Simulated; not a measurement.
# CH6BFS: the cost of one run

Method: RKS B3LYP/def2-SVP.

### 1 The system as given

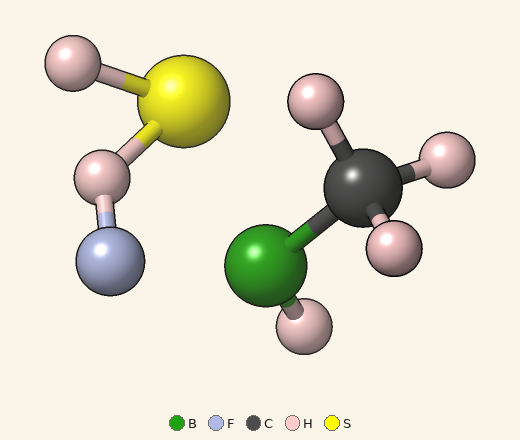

The starting structure, seen from a chosen angle (boron green, fluorine light blue, carbon dark grey, hydrogen pink, sulfur yellow).

Structure file:

```xyz
10

B     0.0000    0.0000    0.0000
F     0.0000    0.0000    1.6700
C     1.3856    0.0000   -0.8000
H     1.7152   -1.0462   -0.9702
H     1.2491    0.5080   -1.7774
H     2.1552    0.5381   -0.2082
H    -1.0305    0.0000   -0.5950
S     0.0982    2.0760    0.6906
H     0.6507    2.1151    1.9763
H     0.0504    1.0663    1.6601
```

### 2 Pulling towards end A

Springs on the bonds that form and break draw the guess towards this end; the thresholds are loose.

File input.yaml:

```yaml
crystal:
  periodic: [false, false, false]
  atoms:
    - { symbol: B, position_ang: [0.0, 0.0, 0.0] }
    - { symbol: F, position_ang: [0.0, 0.0, 1.67] }
    - { symbol: C, position_ang: [1.3856, 0.0, -0.8] }
    - { symbol: H, position_ang: [1.7152, -1.0462, -0.9702] }
    - { symbol: H, position_ang: [1.2491, 0.508, -1.7774] }
    - { symbol: H, position_ang: [2.1552, 0.5381, -0.2082] }
    - { symbol: H, position_ang: [-1.0305, 0.0, -0.595] }
    - { symbol: S, position_ang: [0.0982, 2.076, 0.6906] }
    - { symbol: H, position_ang: [0.6507, 2.1151, 1.9763] }
    - { symbol: H, position_ang: [0.0504, 1.0663, 1.6601] }
basis:
  gaussian: { orbitals: def2-SVP }
hamiltonian:
  xc: b3lyp
relax:
  f_tol: 0.15
  max_steps: 25
  restrain:
    - { distance: [0, 7], at: 3.09, k: 30.0 }
    - { distance: [9, 1], at: 2.12, k: 30.0 }
    - { distance: [0, 1], at: 1.32, k: 30.0 }
    - { distance: [9, 7], at: 1.4, k: 30.0 }
```

Run with:

```sh
> dft run input.yaml --threads 2 --pin off --max-ram 3072MiB --backend cpu --events-out ev --progress --plain --runs-dir out
```

Q: Estimate wall time and peak memory on 2 threads of Arm Neoverse V2, shared host.

About 17 s, with a peak of 0.18 GiB.
